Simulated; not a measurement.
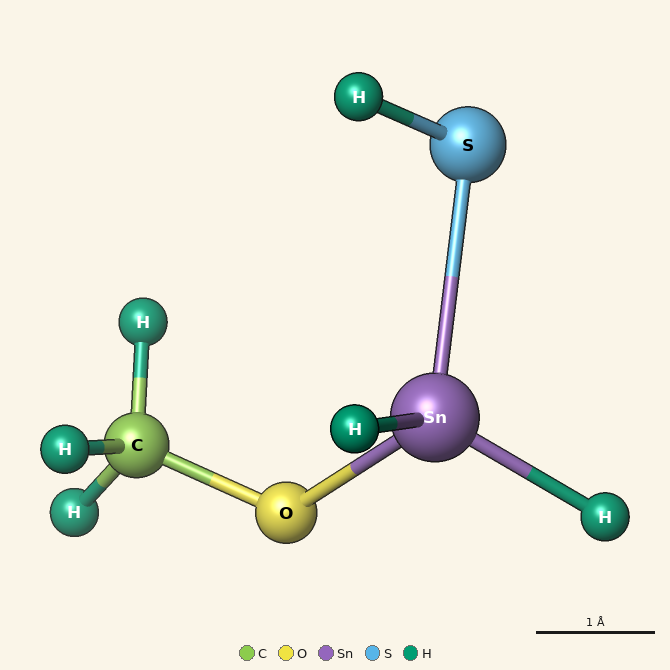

Starting geometry of the run.

Input:

```yaml
crystal:
  periodic: [false, false, false]
  atoms:
    - {symbol: C, position_ang: [-1.020647, 1.268178, -0.135058]}
    - {symbol: O, position_ang: [-1.242557, -0.084176, 0.173811]}
    - {symbol: Sn, position_ang: [0.286634, -1.273871, 0.481027]}
    - {symbol: S, position_ang: [1.740714, -1.157526, -1.423987]}
    - {symbol: H, position_ang: [-0.524055, 1.809409, 0.683369]}
    - {symbol: H, position_ang: [-0.417830, 1.395163, -1.044114]}
    - {symbol: H, position_ang: [-1.990920, 1.742854, -0.306885]}
    - {symbol: H, position_ang: [-0.412271, -2.814539, 0.583491]}
    - {symbol: H, position_ang: [1.134660, -0.707639, 1.850154]}
    - {symbol: H, position_ang: [2.529473, -0.229053, -0.859009]}
basis:
  gaussian: {orbitals: def2-SVP}
hamiltonian: {xc: {name: BLYP}}
md: {timestep: 1 fs, n_steps: 20, ensemble: nve, temperature: 1000, initial_velocities: maxwell_boltzmann, seed: 936}
```

Command:

```sh
dft run in.yaml --threads 4 --pin off --events-out ev --progress --plain --max-ram 10444MiB
```

Output (its end):

```
mean field -19839.34299936 eV, -729.0824076369 hartree, gradient 1.8e-5 eV, S^2 0.000000; 1 other end points of the search recorded, 0 dependent functions left out
the calculation of the forces begins
reference -19839.34335312 eV, -729.0824206374 hartree; 29, 29 occupied and 73, 73 virtual orbitals, 1145 factors
md step    20: t =    20.00 fs  T =   418.4 K  F+E_penalty+E_count = -19839.34299936 eV  E_kin = 0.432690 eV  conserved = -19838.91030895 eV  (30 SCF iters)
Total energy: -19839.34335312 eV, -729.0824206374 hartree
Atom 0 at    -1.037314     1.264866    -0.146491 Å, force    -2.663557    -0.154796    -2.481495 eV/Å
Atom 1 at    -1.345749    -0.053406     0.253298 Å, force     1.690660    -0.379148     0.779332 eV/Å
Atom 2 at     0.304071    -1.263951     0.466399 Å, force    -1.914762    -0.904893     0.218355 eV/Å
Atom 3 at     1.752019    -1.186989    -1.392124 Å, force     1.664068     1.163072    -0.381085 eV/Å
Atom 4 at    -0.358988     1.889200     0.429786 Å, force     0.455147     0.295941     0.646871 eV/Å
Atom 5 at    -0.795498     1.304674    -1.260911 Å, force     0.637760     0.028672     0.686842 eV/Å
Atom 6 at    -2.079752     1.661079    -0.210063 Å, force     0.315986     1.020419     0.454111 eV/Å
Atom 7 at    -0.691945    -2.640655     0.378594 Å, force    -0.077210    -0.592689    -0.224665 eV/Å
Atom 8 at     1.066131    -1.488824     1.931985 Å, force     0.617978     0.464506     0.961938 eV/Å
Atom 9 at     2.602504    -0.209391    -0.778503 Å, force    -0.726072    -0.941085    -0.660204 eV/Å
Dipole moment:     0.409445     0.246493     0.166936 e Å
```

The run converged.

Cost: the run behind this (10 atoms in its input) took 19 s of wall time on 4 threads of Intel Xeon Platinum 8488C. The host was shared, so the time is rough. The program was a development build.
